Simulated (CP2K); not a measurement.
# BH2Br (SMILES [H]B([H])Br): PM3

Aim: the vertical singlet–triplet gap of BH2Br at PM3, from 2 runs. 

The calculation is run with CP2K 2026.2.

2 further runs of the same task are left out: 1 that didn't finish, 1 set aside as unsound or not needed.

## (1) The molecule

The species is BH2Br (4 atoms), meant as a singlet with charge 0. As SMILES, `[H]B([H])Br`. The coordinates come from a GFN2-xTB relaxation.

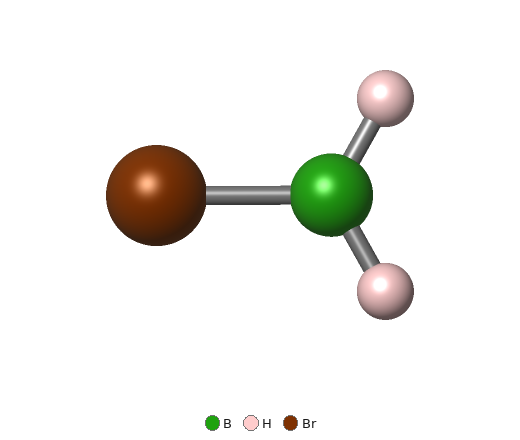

The structure, seen from a chosen angle (boron green, hydrogen pink, bromine brown).

## (2) Energy and gradient at PM3

job.inp reads:

```
&GLOBAL
   PROJECT_NAME job
   RUN_TYPE ENERGY_FORCE
   PRINT_LEVEL MEDIUM
&END GLOBAL

&FORCE_EVAL
   METHOD Quickstep
   &DFT
      CHARGE 0
      MULTIPLICITY 1
      ! Quickstep
      &QS
         METHOD PM3
         EPS_DEFAULT 1.0E-10
         &SE
            &COULOMB
               CUTOFF [angstrom] 50
               RC_RANGE [angstrom] 0
            &END COULOMB
            &EXCHANGE
               CUTOFF [angstrom] 50
               RC_RANGE [angstrom] 0
            &END EXCHANGE
         &END SE
      &END QS
      &POISSON
         PERIODIC NONE
         POISSON_SOLVER ANALYTIC
      &END POISSON
      &SCF
         SCF_GUESS ATOMIC
         EPS_SCF 1.0E-06
         MAX_SCF 50
         &OT ON
            MINIMIZER CG
            PRECONDITIONER FULL_ALL
         &END OT
         &OUTER_SCF
            EPS_SCF 1.0E-06
            MAX_SCF 10
         &END OUTER_SCF
      &END SCF
      ! extra output
      &PRINT
         &MOMENTS
            PERIODIC F
            REFERENCE COM
            MAX_MOMENT 1
         &END MOMENTS
         &MO_CUBES
            NLUMO 1
            NHOMO -1
            WRITE_CUBE F
         &END MO_CUBES
         &HIRSHFELD OFF
         &END HIRSHFELD
      &END PRINT
   &END DFT
   ! atoms, cell and kinds
   &SUBSYS
      ! box in angstrom
      &CELL
         ABC [angstrom] 12.1 12.6 10
         PERIODIC NONE
      &END CELL
      &COORD
         SCALED T
         B    0.49103264   0.52229484   0.50014950
         H    0.58762686   0.51897341   0.50171950
         H    0.44300207   0.60283690   0.49828050
         Br   0.41237314   0.39716310   0.50062050
      &END COORD
   &END SUBSYS
   ! extra output
   &PRINT
      &FORCES ON
      &END FORCES
   &END PRINT
&END FORCE_EVAL
```

Run with:

```sh
$ OMP_NUM_THREADS=1 cp2k.psmp -i job.inp > job.out 2>&1
```

What it wrote:

```text
CP2K| version string:                                       CP2K version 2026.2
[...]
 GLOBAL| Method name                                                        CP2K
[...]
 GLOBAL| Run type                                                   ENERGY_FORCE
[...]
                             - Atoms:                                          4
[...]
                             - Spherical basis functions:                     10
[...]
 Number of electrons:                                                         12
[...]
     1 OT CG       0.15E+00    0.0     0.27635217       -14.9520047505 -1.50E+01
[...]
     4 OT CG       0.50E+00    0.0     0.00000079       -16.2539351194 -2.19E-10
  *** SCF run converged in     4 steps ***
  Core-core repulsion energy [eV]:                            271.11529977930621
  Core Hamiltonian energy [eV]:                              -740.60675170684294
  Two-electron integral energy [eV]:                           54.39876842641711
  Electronic energy [eV]:                                    -713.40736749363441
  Total energy [eV]:                                         -442.29206771432831
  Atomic reference energy [eV]:                               442.35914929469214
  Heat of formation [kcal/mol]:                                 1.54693811518372
[...]
 SE_DIPOLE| Moment [Debye]         -1.34949984      -2.23573965       0.00658663
 SE_DIPOLE| Derivative [a.u.]       0.00000000       0.00000000       0.00000000
 *** WARNING in qs_scf_post_se.F:140 :: Printing of MO cube files not ***
 *** implemented for Semi-Empirical method.                           ***
 ENERGY| Total FORCE_EVAL ( QS ) energy [hartree]            -16.253935119438488
 FORCES| Atomic forces [hartree/bohr]
 FORCES|   Atom     x               y               z               |f|
 FORCES|      1 -2.82259059E-03 -4.72209449E-03  1.13803100E-05   5.50139287E-03
 FORCES|      2  7.07085756E-03  1.26916015E-03  7.98370590E-05   7.18430011E-03
 FORCES|      3 -2.18614529E-03  6.85306863E-03 -1.02121491E-04   7.19403988E-03
 FORCES|      4 -2.06212169E-03 -3.40013429E-03  1.09041217E-05   3.97660382E-03
 FORCES| Sum     9.71445147E-17 -1.38777878E-16  8.67361738E-19
 FORCES| Total atomic force                                       1.69402209E-16
[...]
```

Run time: 1.1 s. Hardware: 1 thread of Arm Neoverse N1, shared host; peak memory 0.14 GiB.

## (3) The triplet at the same level

mol.inp reads:

```
&GLOBAL
  PROJECT_NAME mol
  RUN_TYPE ENERGY_FORCE
  PRINT_LEVEL MEDIUM
&END GLOBAL

&FORCE_EVAL
  METHOD Quickstep
  &DFT
    CHARGE 0
    MULTIPLICITY 3
    UKS T
    &QS
      METHOD PM3
      EPS_DEFAULT 1.0E-10
      &SE
        &COULOMB
          CUTOFF [angstrom] 50
          RC_RANGE [angstrom] 0
        &END COULOMB
        &EXCHANGE
          CUTOFF [angstrom] 50
          RC_RANGE [angstrom] 0
        &END EXCHANGE
      &END SE
    &END QS
    &POISSON
      PERIODIC NONE
      POISSON_SOLVER ANALYTIC
    &END POISSON
    ! SCF settings
    &SCF
      SCF_GUESS ATOMIC
      EPS_SCF 1.0E-06
      MAX_SCF 150
      ADDED_MOS 8
      &DIAGONALIZATION
        ALGORITHM STANDARD
      &END DIAGONALIZATION
      &MIXING
        METHOD DIRECT_P_MIXING
        ALPHA 0.4
      &END MIXING
    &END SCF
    &PRINT
      &MOMENTS
        PERIODIC F
        REFERENCE COM
        MAX_MOMENT 1
      &END MOMENTS
      &MO ON
        ENERGIES T
        OCCUPATION_NUMBERS T
        NDIGITS 6
        &EACH
          QS_SCF 0
        &END EACH
        ADD_LAST NUMERIC
      &END MO
      &HIRSHFELD OFF
      &END HIRSHFELD
    &END PRINT
  &END DFT
  &SUBSYS
    ! box in angstrom
    &CELL
      ABC [angstrom] 12.1 12.6 10
      PERIODIC NONE
    &END CELL
    &COORD
      SCALED T
      B    0.49103264   0.52229484   0.50014950
      H    0.58762686   0.51897341   0.50171950
      H    0.44300207   0.60283690   0.49828050
      Br   0.41237314   0.39716310   0.50062050
    &END COORD
  &END SUBSYS
  &PRINT
    &FORCES ON
    &END FORCES
  &END PRINT
&END FORCE_EVAL
```

Run with:

```sh
$ OMP_NUM_THREADS=1 cp2k.psmp mol.inp > mol.out
```

What it wrote:

```text
CP2K| version string:                                       CP2K version 2026.2
[...]
 GLOBAL| Method name                                                        CP2K
[...]
 GLOBAL| Run type                                                   ENERGY_FORCE
[...]
 *** WARNING in qs_environment.F:2191 :: More ADDED_MOs requested for beta ***
 *** spin than available.                                                  ***
 *** WARNING in qs_environment.F:2210 :: More added MOs requested than     ***
 *** available. The full set of unoccupied MOs will be used. Use           ***
 *** 'ADDED_MOS -1' to always use all available MOs and to get rid of this ***
[...]
                             - Atoms:                                          4
[...]
                             - Spherical basis functions:                     10
[...]
 Number of electrons:                                                          7
[...]
     1 P_Mix/Diag. 0.40E+00    0.0     0.62481411       -14.6999154501 -1.47E+01
[...]
    24 DIIS/Diag.  0.11E-05    0.0     0.00000092       -16.1053399114 -7.99E-12
  *** SCF run converged in    24 steps ***
  Core-core repulsion energy [eV]:                            271.11529977930621
  Core Hamiltonian energy [eV]:                              -728.39716757465283
  Two-electron integral energy [eV]:                           38.06656265410401
  Electronic energy [eV]:                                    -709.36388624760082
  Total energy [eV]:                                         -438.24858646829460
  Atomic reference energy [eV]:                               442.35914929469214
  Heat of formation [kcal/mol]:                                94.79183818450701
[...]
 SE_DIPOLE| Moment [Debye]         -0.30767801      -0.50857347       0.00162896
 SE_DIPOLE| Derivative [a.u.]       0.00000000       0.00000000       0.00000000
 ENERGY| Total FORCE_EVAL ( QS ) energy [hartree]            -16.105339911364155
 FORCES| Atomic forces [hartree/bohr]
 FORCES|   Atom     x               y               z               |f|
 FORCES|      1 -3.56059628E-02 -5.89224284E-02  1.81145139E-04   6.88452610E-02
 FORCES|      2  2.35612136E-02  1.25394661E-02  1.68996950E-04   2.66907766E-02
 FORCES|      3  1.44724087E-04  2.66827551E-02 -2.91220547E-04   2.66847367E-02
 FORCES|      4  1.19000251E-02  1.97002072E-02 -5.89215417E-05   2.30154781E-02
 FORCES| Sum     1.24900090E-16 -2.35922393E-16 -4.33680869E-19
 FORCES| Total atomic force                                       2.66944931E-16
[...]
```

Run time: 0.49 s. Hardware: 1 thread of Arm Neoverse N1, shared host; peak memory 0.14 GiB.

## (4) What came out

Level: PM3.

| quantity | value |
| --- | --- |
| singlet: total energy | -16.25394 Eh |
| singlet: dipole moment | 2.61 D |
| singlet: heat of formation | 1.5 kcal/mol |
| singlet: largest force on an atom | 0.370 eV/Å |
| triplet: total energy | -16.10534 Eh |
| triplet: dipole moment | 0.59 D |
| triplet: HOMO energy (highest over α and β) | -7.76 eV |
| triplet: LUMO energy (lowest over α and β) | -4.26 eV |
| triplet: heat of formation at this unrelaxed shape | 94.8 kcal/mol |
| triplet: largest force on an atom | 3.540 eV/Å |
| vertical energy of the triplet above the singlet | 4.043 eV |

**Reading.** At this shape the triplet lies 4.04 eV (390 kJ/mol) above the singlet. The largest force (singlet) is 0.37 eV/Å: the shape isn't a stationary point for this species at this level.
